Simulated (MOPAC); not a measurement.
**Si₃NH₇O (charge +1): geometry relaxation (part 1 of 2)**

- system: Si₃NH₇O, charge +1, multiplicity 2
- method: AM1, unrestricted (MOPAC 23.2.5)

The geometry was optimised with AM1.

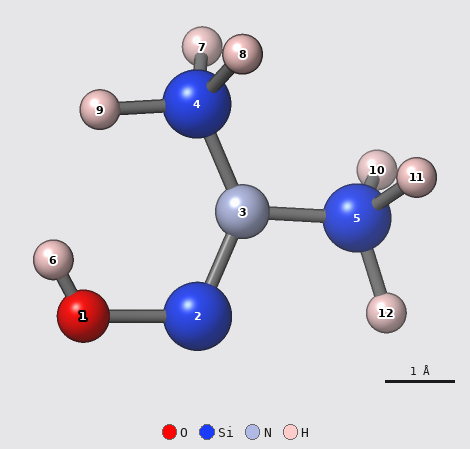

The input geometry (ball-and-stick view, seen at a tilt; atoms are numbered from 1 in the order of the input). Bond lengths as drawn: H–O 0.95 Å, H–Si 1.47 Å, N–Si 1.68 to 1.74 Å and O–Si 1.73 Å.

**Key numbers**

| quantity | value |
| --- | --- |
| outcome | converged |
| total energy | −31.936983 hartree |
| dispersion energy | 0.000000 hartree |
| heat of formation | 83.87 kcal/mol |
| basis functions | 27 |
| largest force | 0.001 eV/Å |
| ⟨S²⟩ | 0.757 |
| hardware | 1 thread of Arm Neoverse N1, 54 GiB of memory available, shared host |
| peak memory | 0.075 GiB |

**Remarks**

MOPAC's energies along a path are heats of formation.

**Input file (mol.mop)**
```
AM1 DISP DOUBLET GNORM=0.05 CHARGE=1 CYCLES=300 THREADS=1 AUX(PRECISION=6)
optimise of H7NOSi3

O 1.932166 1 2.207718 1 0.400937 1
Si 0.330928 1 1.893477 1 -0.173226 1
N -0.096226 1 0.275277 1 -0.087003 1
Si 0.754406 1 -1.133715 1 0.465158 1
Si -1.712484 1 0.048200 1 -0.682732 1
H 2.462431 1 1.487682 1 0.720070 1
H 0.928832 1 -2.135674 1 -0.594852 1
H 0.071616 1 -1.800315 1 1.582032 1
H 2.101222 1 -0.783483 1 0.941599 1
H -1.761696 1 -0.861659 1 -1.836478 1
H -2.608469 1 -0.526157 1 0.331523 1
H -2.309779 1 1.321311 1 -1.113048 1
```

Launched with:
```bash
mopac mol.mop
```

**Log**
```
MOPAC v23.2.5
AM1 CALCULATION RESULTS

 *  AM1        - The AM1 Hamiltonian to be used
 *  DOUBLET    - SPIN STATE DEFINED AS A DOUBLET
 *
 *
 *
 *                 CHARGE ON SYSTEM = +1
 *
 *
 *
 *  THREADS=1  - MULTI-THREADING NOT USED
 *  CYCLES=    - DO A MAXIMUM OF 300 STEPS
 *  GNORM      - EXIT WHEN GRADIENT NORM DROPS BELOW 0.050
 *  AUX        - OUTPUT AUXILIARY INFORMATION
 *  DISP       - PRINT DISPERSION AND HYDROGEN BOND ENERGIES
AM1 DISP DOUBLET GNORM=0.05 CHARGE=1 CYCLES=300 THREADS=1 AUX(PRECISION=6)
 optimise of H7NOSi3

   ATOM   CHEMICAL          X               Y               Z
  NUMBER   SYMBOL      (ANGSTROMS)     (ANGSTROMS)     (ANGSTROMS)

     1       O          1.93216600  *   2.20771800  *   0.40093700  *
     2      Si          0.33092800  *   1.89347700  *  -0.17322600  *
     3       N         -0.09622600  *   0.27527700  *  -0.08700300  *
     4      Si          0.75440600  *  -1.13371500  *   0.46515800  *
     5      Si         -1.71248400  *   0.04820000  *  -0.68273200  *
     6       H          2.46243100  *   1.48768200  *   0.72007000  *
     7       H          0.92883200  *  -2.13567400  *  -0.59485200  *
     8       H          0.07161600  *  -1.80031500  *   1.58203200  *
     9       H          2.10122200  *  -0.78348300  *   0.94159900  *
    10       H         -1.76169600  *  -0.86165900  *  -1.83647800  *
    11       H         -2.60846900  *  -0.52615700  *   0.33152300  *
    12       H         -2.30977900  *   1.32131100  *  -1.11304800  *

          CARTESIAN COORDINATES

    NO.       ATOM           X           Y           Z

     1         O          1.9322      2.2077      0.4009
     2        Si          0.3309      1.8935     -0.1732
     3         N         -0.0962      0.2753     -0.0870
     4        Si          0.7544     -1.1337      0.4652
     5        Si         -1.7125      0.0482     -0.6827
     6         H          2.4624      1.4877      0.7201
     7         H          0.9288     -2.1357     -0.5949
     8         H          0.0716     -1.8003      1.5820
     9         H          2.1012     -0.7835      0.9416
    10         H         -1.7617     -0.8617     -1.8365
    11         H         -2.6085     -0.5262      0.3315
    12         H         -2.3098      1.3213     -1.1130

           Empirical Formula: H7 N O Si3  =    12 atoms

      MOLECULAR POINT GROUP   :   Cs

 DOUBLET STATE CALCULATION

          UHF CALCULATION, NO. OF ALPHA ELECTRONS =   15
                           NO. OF BETA  ELECTRONS =   14

          Geometry optimization using EF

          DIAGONAL MATRIX USED AS START HESSIAN
```

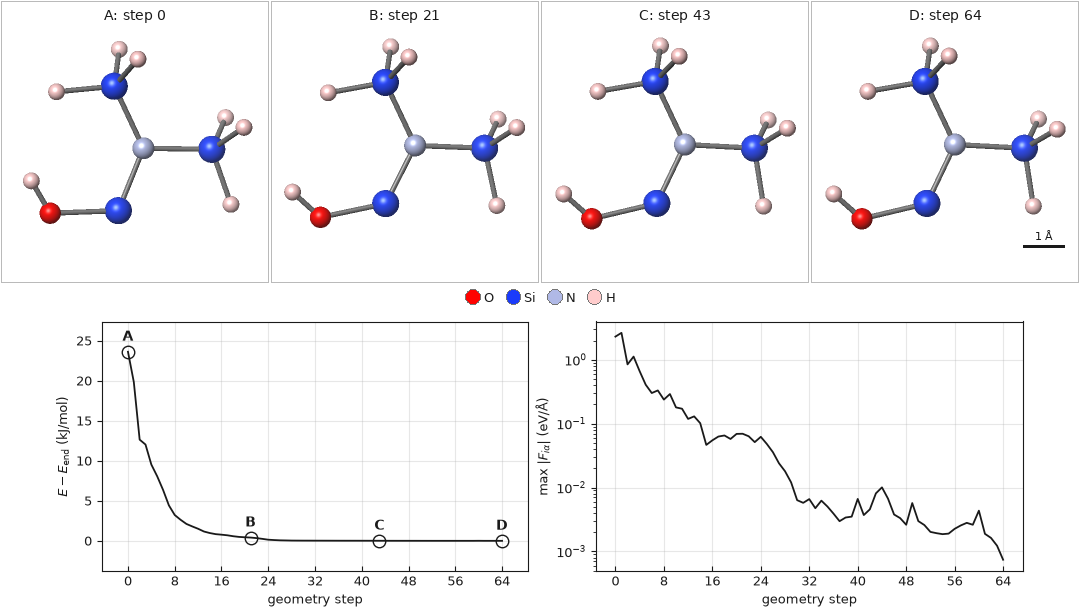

Frames of the relaxation (ball-and-stick view, seen at a tilt) above the curves, on which the letters mark them (steps are counted from 0).

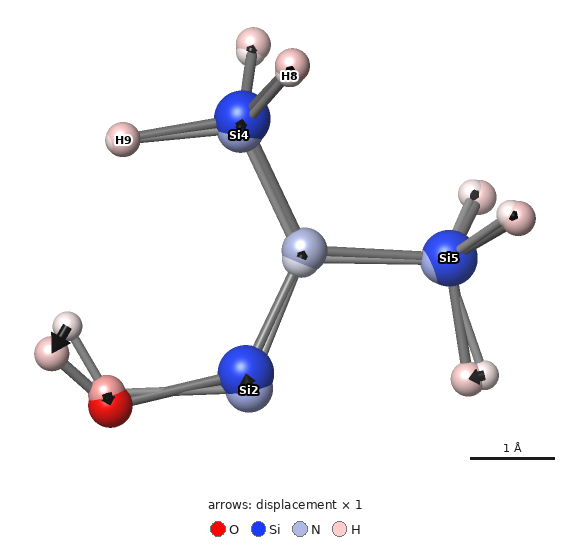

Start (faint) and end (solid) with the displacements as black arrows, at true length (ball-and-stick view, seen at a tilt). The two geometries are laid on each other by the best rigid fit. After 64 geometry steps the energy has fallen by 23.6 kJ/mol. The largest force component goes from 2.3 to 0.00074 eV/Å. The largest move after the best rigid fit is that of H6, 0.38 Å. By element the largest moves are H 0.38 Å, Si 0.19 Å, O 0.15 Å, N 0.10 Å. Among the contacts that change: Si2–N3 1.676 → 1.625 Å, O1–Si2 1.730 → 1.686 Å, N3–Si4 1.736 → 1.767 Å, O1–H6 0.949 → 0.956 Å. Among the angles that change: O1–Si2–N3 113.2° → 128.0°, N3–Si5–H12 111.4° → 103.2°, Si2–O1–H6 119.4° → 126.2°. (Atoms are counted from 1 in the order of the input.)

```
 CYCLE:     1 TIME:   0.004 TIME LEFT:  2.00D  GRAD.:    85.841 HEAT:  89.51536
 CYCLE:     2 TIME:   0.008 TIME LEFT:  2.00D  GRAD.:    85.664 HEAT:  88.61186
 CYCLE:     3 TIME:   0.004 TIME LEFT:  2.00D  GRAD.:    37.567 HEAT:  86.89131
 CYCLE:     4 TIME:   0.000 TIME LEFT:  2.00D  GRAD.:    47.548 HEAT:  86.74509
 CYCLE:     5 TIME:   0.004 TIME LEFT:  2.00D  GRAD.:    26.996 HEAT:  86.14729
 CYCLE:     6 TIME:   0.004 TIME LEFT:  2.00D  GRAD.:    21.718 HEAT:  85.79730
 CYCLE:     7 TIME:   0.000 TIME LEFT:  2.00D  GRAD.:    15.767 HEAT:  85.39271
 CYCLE:     8 TIME:   0.004 TIME LEFT:  2.00D  GRAD.:    16.521 HEAT:  84.92898
 CYCLE:     9 TIME:   0.004 TIME LEFT:  2.00D  GRAD.:    13.698 HEAT:  84.64104
 CYCLE:    10 TIME:   0.000 TIME LEFT:  2.00D  GRAD.:    16.467 HEAT:  84.49893
 CYCLE:    11 TIME:   0.004 TIME LEFT:  2.00D  GRAD.:     9.586 HEAT:  84.37496
 CYCLE:    12 TIME:   0.004 TIME LEFT:  2.00D  GRAD.:     7.924 HEAT:  84.30015
 CYCLE:    13 TIME:   0.000 TIME LEFT:  2.00D  GRAD.:     5.802 HEAT:  84.23013
 CYCLE:    14 TIME:   0.004 TIME LEFT:  2.00D  GRAD.:     5.864 HEAT:  84.14843
 CYCLE:    15 TIME:   0.004 TIME LEFT:  2.00D  GRAD.:     4.753 HEAT:  84.10279
 CYCLE:    16 TIME:   0.000 TIME LEFT:  2.00D  GRAD.:     3.025 HEAT:  84.06984
 CYCLE:    17 TIME:   0.004 TIME LEFT:  2.00D  GRAD.:     2.708 HEAT:  84.05413
 CYCLE:    18 TIME:   0.004 TIME LEFT:  2.00D  GRAD.:     3.209 HEAT:  84.03574
 CYCLE:    19 TIME:   0.000 TIME LEFT:  2.00D  GRAD.:     3.486 HEAT:  84.00779
 CYCLE:    20 TIME:   0.004 TIME LEFT:  2.00D  GRAD.:     2.788 HEAT:  83.98754
 CYCLE:    21 TIME:   0.004 TIME LEFT:  2.00D  GRAD.:     2.185 HEAT:  83.97621
 CYCLE:    22 TIME:   0.000 TIME LEFT:  2.00D  GRAD.:     2.290 HEAT:  83.96780
 CYCLE:    23 TIME:   0.004 TIME LEFT:  2.00D  GRAD.:     2.865 HEAT:  83.95178
 CYCLE:    24 TIME:   0.004 TIME LEFT:  2.00D  GRAD.:     3.304 HEAT:  83.92885
 CYCLE:    25 TIME:   0.000 TIME LEFT:  2.00D  GRAD.:     2.766 HEAT:  83.90374
 CYCLE:    26 TIME:   0.004 TIME LEFT:  2.00D  GRAD.:     1.819 HEAT:  83.89348
 CYCLE:    27 TIME:   0.004 TIME LEFT:  2.00D  GRAD.:     1.882 HEAT:  83.88542
 CYCLE:    28 TIME:   0.000 TIME LEFT:  2.00D  GRAD.:     1.298 HEAT:  83.88210
 CYCLE:    29 TIME:   0.004 TIME LEFT:  2.00D  GRAD.:     0.903 HEAT:  83.87818
 CYCLE:    30 TIME:   0.004 TIME LEFT:  2.00D  GRAD.:     0.576 HEAT:  83.87698
 CYCLE:    31 TIME:   0.004 TIME LEFT:  2.00D  GRAD.:     0.366 HEAT:  83.87626
 CYCLE:    32 TIME:   0.000 TIME LEFT:  2.00D  GRAD.:     0.337 HEAT:  83.87583
 CYCLE:    33 TIME:   0.004 TIME LEFT:  2.00D  GRAD.:     0.357 HEAT:  83.87516
 CYCLE:    34 TIME:   0.004 TIME LEFT:  2.00D  GRAD.:     0.319 HEAT:  83.87497
 CYCLE:    35 TIME:   0.000 TIME LEFT:  2.00D  GRAD.:     0.421 HEAT:  83.87453
 CYCLE:    36 TIME:   0.004 TIME LEFT:  2.00D  GRAD.:     0.307 HEAT:  83.87419
 CYCLE:    37 TIME:   0.004 TIME LEFT:  2.00D  GRAD.:     0.242 HEAT:  83.87369
 CYCLE:    38 TIME:   0.000 TIME LEFT:  2.00D  GRAD.:     0.184 HEAT:  83.87351
 CYCLE:    39 TIME:   0.004 TIME LEFT:  2.00D  GRAD.:     0.175 HEAT:  83.87343
 CYCLE:    40 TIME:   0.004 TIME LEFT:  2.00D  GRAD.:     0.168 HEAT:  83.87334
 CYCLE:    41 TIME:   0.000 TIME LEFT:  2.00D  GRAD.:     0.388 HEAT:  83.87301
 CYCLE:    42 TIME:   0.004 TIME LEFT:  2.00D  GRAD.:     0.227 HEAT:  83.87288
 CYCLE:    43 TIME:   0.004 TIME LEFT:  2.00D  GRAD.:     0.226 HEAT:  83.87265
 CYCLE:    44 TIME:   0.000 TIME LEFT:  2.00D  GRAD.:     0.366 HEAT:  83.87241
 CYCLE:    45 TIME:   0.004 TIME LEFT:  2.00D  GRAD.:     0.478 HEAT:  83.87197
 CYCLE:    46 TIME:   0.004 TIME LEFT:  2.00D  GRAD.:     0.346 HEAT:  83.87152
 CYCLE:    47 TIME:   0.004 TIME LEFT:  2.00D  GRAD.:     0.236 HEAT:  83.87135
 CYCLE:    48 TIME:   0.000 TIME LEFT:  2.00D  GRAD.:     0.207 HEAT:  83.87126
 CYCLE:    49 TIME:   0.004 TIME LEFT:  2.00D  GRAD.:     0.178 HEAT:  83.87117
 CYCLE:    50 TIME:   0.004 TIME LEFT:  2.00D  GRAD.:     0.317 HEAT:  83.87118
 CYCLE:    51 TIME:   0.000 TIME LEFT:  2.00D  GRAD.:     0.154 HEAT:  83.87081
 CYCLE:    52 TIME:   0.004 TIME LEFT:  2.00D  GRAD.:     0.140 HEAT:  83.87077
 CYCLE:    53 TIME:   0.004 TIME LEFT:  2.00D  GRAD.:     0.121 HEAT:  83.87067
 CYCLE:    54 TIME:   0.000 TIME LEFT:  2.00D  GRAD.:     0.110 HEAT:  83.87061
 CYCLE:    55 TIME:   0.004 TIME LEFT:  2.00D  GRAD.:     0.081 HEAT:  83.87056
 CYCLE:    56 TIME:   0.004 TIME LEFT:  2.00D  GRAD.:     0.081 HEAT:  83.87054
 CYCLE:    57 TIME:   0.000 TIME LEFT:  2.00D  GRAD.:     0.093 HEAT:  83.87053
 CYCLE:    58 TIME:   0.004 TIME LEFT:  2.00D  GRAD.:     0.102 HEAT:  83.87050
 CYCLE:    59 TIME:   0.004 TIME LEFT:  2.00D  GRAD.:     0.138 HEAT:  83.87050
 CYCLE:    60 TIME:   0.000 TIME LEFT:  2.00D  GRAD.:     0.106 HEAT:  83.87041
 CYCLE:    61 TIME:   0.004 TIME LEFT:  2.00D  GRAD.:     0.265 HEAT:  83.87159
 CYCLE:    62 TIME:   0.004 TIME LEFT:  2.00D  GRAD.:     0.072 HEAT:  83.87034
 CYCLE:    63 TIME:   0.004 TIME LEFT:  2.00D  GRAD.:     0.066 HEAT:  83.87033
 CYCLE:    64 TIME:   0.000 TIME LEFT:  2.00D  GRAD.:     0.057 HEAT:  83.87032
 CYCLE:    65 TIME:   0.004 TIME LEFT:  2.00D  GRAD.:     0.040 HEAT:  83.87031

     GRADIENT =  0.03964 IS LESS THAN CUTOFF =  0.05000

 -------------------------------------------------------------------------------
 AM1 DISP DOUBLET GNORM=0.05 CHARGE=1 CYCLES=300 THREADS=1 AUX(PRECISION=6)
 optimise of H7NOSi3

     GEOMETRY OPTIMISED USING EIGENVECTOR FOLLOWING (EF).
     SCF FIELD WAS ACHIEVED

                              AM1 CALCULATION

          FINAL HEAT OF FORMATION =         83.87031 KCAL/MOL =     350.91337 KJ/MOL

          TOTAL ENERGY            =     -20040.75953 KCAL/MOL = ELECTRONIC ENERGY + CORE-CORE REPULSION
          ENERGY OF ATOMS         =      20124.62984 KCAL/MOL
                              SUM =         83.87031 KCAL/MOL
          DISPERSION ENERGY       =          0.00000 KCAL/MOL
                              SUM =         83.87031 KCAL/MOL = FINAL HEAT OF FORMATION

          TOTAL ENERGY            =       -869.04959 EV
          ELECTRONIC ENERGY       =      -2817.75869 EV
          CORE-CORE REPULSION     =       1948.70911 EV
          COSMO AREA              =        164.12 SQUARE ANGSTROMS
          COSMO VOLUME            =        170.97 CUBIC ANGSTROMS

          GRADIENT NORM           =          0.03964          =       0.01144 PER ATOM
          IONIZATION POTENTIAL    =         15.100601 EV
          ALPHA SOMO LUMO (EV)    =        -15.101 -6.213
          BETA  SOMO LUMO (EV)    =        -15.310 -6.342
          NO. OF ALPHA ELECTRONS  =         15
          NO. OF BETA  ELECTRONS  =         14
          MOLECULAR WEIGHT        =        121.3179         POINT GROUP:  Cs

          MOLECULAR DIMENSIONS (Angstroms)

            Atom       Atom       Distance
            H    11    H     6     5.80452
            H    12    H     8     4.67274
            O     1    H     7     2.76183

          SCF CALCULATIONS        =         67

          WALL-CLOCK TIME         =      0.191 SECONDS
          COMPUTATION TIME        =      0.193 SECONDS

   ATOM   CHEMICAL          X               Y               Z
  NUMBER   SYMBOL      (ANGSTROMS)     (ANGSTROMS)     (ANGSTROMS)
```
